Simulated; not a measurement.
# Calculations on AlNH₃Cl

### Relaxation

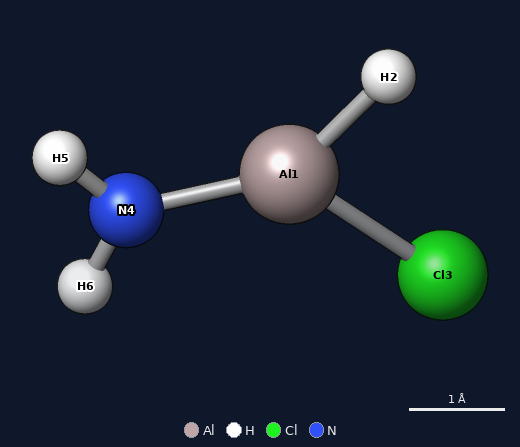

This is the input geometry for a relaxation of AlNH$_{3}$Cl. The picture is a ball-and-stick view, seen at a tilt.

The run was meant to prepare an end point of a later path (reaction) calculation, from a guessed geometry; whether the relaxed structure still is that end point isn't judged here.

Theory: RKS B3LYP/def2-SVP.

Input file:
```yaml
crystal:
  periodic: [false, false, false]
  atoms:
    - { symbol: Al, position_ang: [0.004473, -0.062071, 0.223391] }
    - { symbol: H, position_ang: [0.432064, -0.415798, 1.665227] }
    - { symbol: Cl, position_ang: [2.085794, 0.410556, -0.198158] }
    - { symbol: "N", position_ang: [-1.401637, 0.007116, -0.831452] }
    - { symbol: H, position_ang: [-2.350385, -0.231593, -0.558202] }
    - { symbol: H, position_ang: [-1.37841, 0.29179, -1.806607] }
basis:
  gaussian: { orbitals: def2-SVP }
hamiltonian:
  xc: b3lyp
relax:
  f_tol: 0.03
  max_steps: 50
```

Launched with:
```bash
dft run input.yaml --threads 1 --pin off --max-ram 2048MiB --backend cpu --events-out ev --progress --plain --runs-dir out
```

### What does the optimiser find from here?

After 5 accepted moves (6 points after the start) the energy has fallen by 13.3 kcal/mol. The largest force component goes from 1.7 to 0.018 eV/Å. The line search rejected the trial step at point 3 of the run, counted from 0. The atom that moves furthest after the best rigid fit is H2 (0.43 Å). By element the largest moves are H 0.43 Å, Cl 0.37 Å, Al 0.14 Å, N 0.13 Å. Near-neighbour distances that change, for instance: Al1–Cl3 2.176 → 2.115 Å, Al1–H2 1.545 → 1.569 Å, Al1–N4 1.759 → 1.766 Å. Among the angles between lasting bonds that change: H2–Al1–Cl3 88.0° → 120.6°, H2–Al1–N4 142.2° → 121.5°, Cl3–Al1–N4 129.8° → 117.9°. The run took 25 s on 1 thread of Arm Neoverse N1 (shared host), peak memory 0.13 GiB.

Step by step:

```tsv
step	E − E(0), kcal/mol	largest force component, eV/Å	note
0	0.00	1.6838	
1	-9.09	1.0672	
2	-12.88	0.5727	
3	-12.83	0.7255	rejected
4	-13.28	0.0643	
5	-13.31	0.0366	
6	-13.31	0.0180
```

Final geometry:

```xyz
6

Al    0.1370   -0.0578    0.2772
H     0.0269   -0.5137    1.7748
Cl    2.0050    0.4976   -0.5450
N    -1.2810    0.0099   -0.7734
H    -2.2265   -0.2324   -0.4912
H    -1.2695    0.2963   -1.7482
```

After the run, drawn alike:

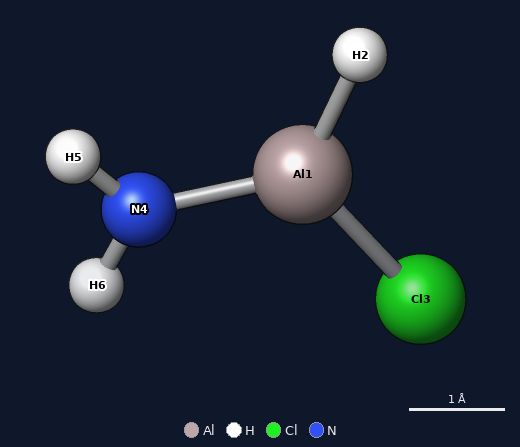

### Relaxation

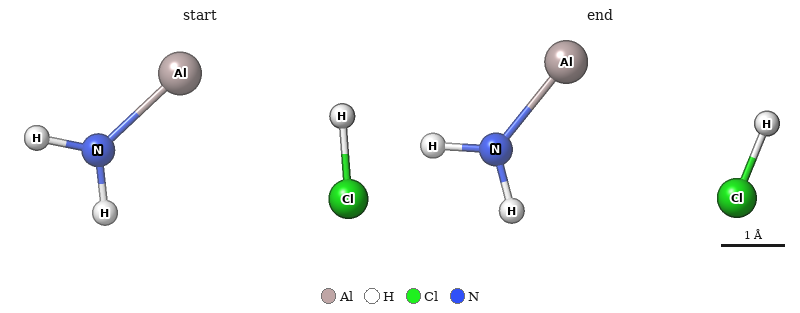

The structure of AlNH₃Cl before (left) and after (right) a relaxation, at one scale.

A ball-and-stick model, seen face on.

The run was meant to prepare an end point of a later path (reaction) calculation, from a guessed geometry; whether the relaxed structure still is that end point isn't judged here.

Method: RKS B3LYP/def2-SVP. Settings: no spin polarisation; force threshold 0.03 eV/Å; at most 50 steps.

> What changed between the two?

Over 15 accepted moves (20 points after the start) the energy falls by 0.90 kcal/mol. The largest force component goes from 0.83 to 0.0081 eV/Å. The line search rejected the trial steps at points 3, 7, 9, 12, 19 of the run, counted from 0. The forces were under the threshold at step 8 (counted from 0), but the run went on from there. The atom that moves furthest after the best rigid fit is an H atom (0.41 Å). By element the largest moves are H 0.41 Å, Al 0.31 Å, Cl 0.20 Å, N 0.04 Å. Near-neighbour distances that change, for instance: Al–Cl 3.433 → 3.535 Å, Cl–H 1.336 → 1.291 Å. Cost: 66 s on 1 thread of Arm Neoverse N1, with other jobs on the host, peak memory 0.13 GiB.

Limits of the set-up: the start holds two separate molecules, 2.8 Å apart at their closest, whose relative position is a soft coordinate and is computed without a dispersion correction.

### Path

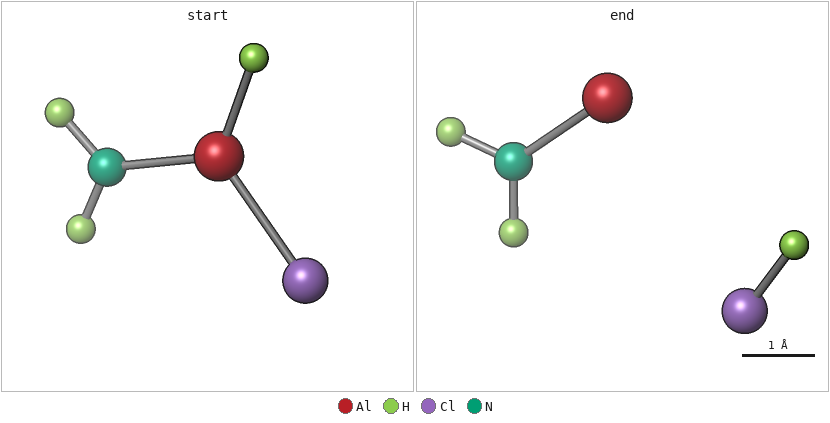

The two relaxed end points of a path for AlNH₃Cl. The picture is a ball-and-stick view, seen at a tilt.

The calculation used RKS B3LYP/def2-SVP.

Set-up: 7 movable images; climbing image; force threshold 0.05 eV/Å; iteration limit 60.

Start:
```xyz
6

Al    0.1371   -0.0577    0.2771
H     0.0274   -0.5138    1.7747
Cl    2.0049    0.4979   -0.5454
N    -1.2811    0.0099   -0.7733
H    -2.2265   -0.2326   -0.4908
H    -1.2699    0.2963   -1.7481
```

End:
```xyz
6

Al   -1.2945   -0.4361    0.7963
H     2.0396   -0.0705    1.3947
Cl    2.1035    0.3046    0.1606
N    -1.7211   -0.0231   -0.9104
H    -2.6589   -0.0666   -1.3110
H    -1.0767    0.2917   -1.6360
```

### Predict the minimum-energy path and its barrier.

The highest point, image 4, lies 70.4 kcal/mol above the start and 11.3 kcal/mol above the end; the end is at +59.1 kcal/mol relative to the start. Breaking: Al1–Cl3 (2.12 → 2.59 at the top → 3.54 Å), Al1–H2 (1.57 → 1.71 at the top → 3.41 Å). Forming: H2–Cl3 (3.21 → 1.64 at the top → 1.29 Å). The band converged in 23 iterations, with a climbing image at the top. At the top, the vibrational analysis gives one imaginary mode (875i cm⁻¹), as a transition state must have.

Energies of the converged images:

```json
{"image": "0", "path (Å)": "0.00", "E (kcal/mol)": "0.0"}
{"image": "1", "path (Å)": "0.46", "E (kcal/mol)": "3.5"}
{"image": "2", "path (Å)": "0.92", "E (kcal/mol)": "19.0"}
{"image": "3", "path (Å)": "1.39", "E (kcal/mol)": "51.0"}
{"image": "4", "path (Å)": "1.85", "E (kcal/mol)": "70.4"}
{"image": "5", "path (Å)": "2.26", "E (kcal/mol)": "63.2"}
{"image": "6", "path (Å)": "2.67", "E (kcal/mol)": "59.9"}
{"image": "7", "path (Å)": "3.08", "E (kcal/mol)": "59.3"}
{"image": "8", "path (Å)": "3.49", "E (kcal/mol)": "59.1"}
```

The geometry at the top of the path:

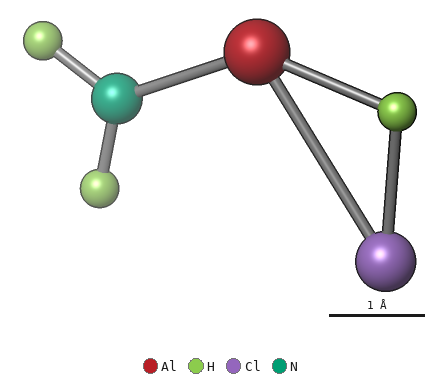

Cost: 7.9 min on 1 thread of Arm Neoverse N1 (shared host), peak memory 0.12 GiB.
